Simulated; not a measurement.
# Is the response still linear at 0.35 V/Å? 2H-MoOSe under Ti2CO2 MXene, AA

The dipole of a slab grows in proportion to a weak field along its normal. Does the weak-field slope carry to a strong field?

How it was computed: unnamed code, plane waves with PAW datasets (the program's set soft_2), PBE-D3(BJ); atoms held at their relaxed places, 18 Å of vacuum, dipole correction, cell area 7.91 Å², 18×18 k-points, smearing 0.05 eV. Without field the slab has a gap of 0.31 eV.

| run | field (V/Å) | dipole (e·Å) |
| --- | --- | --- |
| run 1 | −0.10 | −0.14926 |
| run 2 | 0.00 | −0.10396 |
| run 3 | 0.10 | −0.05653 |
| run 4 | 0.35 | ? |

**Question.** What value belongs in the row marked “?”, and how far can the other rows tell?

A least-squares line through the 3 rows shown has slope 0.463650 and intercept −0.103250; no row lies more than 0.00071 e·Å off it. A perfect conductor with that slope would be 180.95 × 0.46365 / 7.91 = 10.61 Å thick. At 0.35 it gives 0.463650 × 0.35 + (−0.103250) = 0.05903 e·Å, beyond the rows fitted. Rounding and scatter of the rows alone allow about ±0.00249 e·Å there.

The run itself gives 0.06635 e·Å: a miss of +0.00732 e·Å. That is 4.5 % of the induced dipole, a departure from the straight line; meanwhile the gap has gone from 0.31 eV to under 0.05 eV.

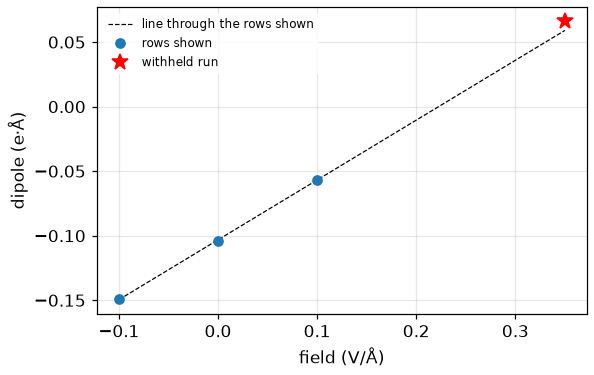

The fit and the withheld run.

**Limits.** Ions are held, so this is the electronic response. Of the series that stay linear within 1 %, this collection keeps about one in seven, and it keeps all that bend. In the strongest field, at least, the program warns that the far vacuum lies low against the Fermi level, so charge may spill into it, by an amount that depends on the cell's height. With a small gap or none the response hangs on mesh and smearing, which were not varied here.

Wall times in the study that this comes from, which may hold more runs than are used here (Ti2MoCSeO3, 8 atoms, cutoff 420 eV), all on 4 threads of Arm Neoverse V1, shared host:

| run | level | k-mesh | runs | wall time |
| --- | --- | --- | --- | --- |
| cell relaxation | PBE-D3(BJ) | 12×12×1 | 1 | 2.3 min |
| SCF, bands and DOS | PBE-D3(BJ) | 18×18×1 | 2 | 44 to 57 s each |
| SCF and bands | PBE-D3(BJ) | 18×18×1 | 4 | 34 to 36 s each |
| relaxation of atoms | PBE-D3(BJ) | 12×12×1 | 2 | 30 to 34 s each |
| SCF and bands | PBE, spin-orbit | 12×12×1 | 2 | 2.1 to 2.2 min each |
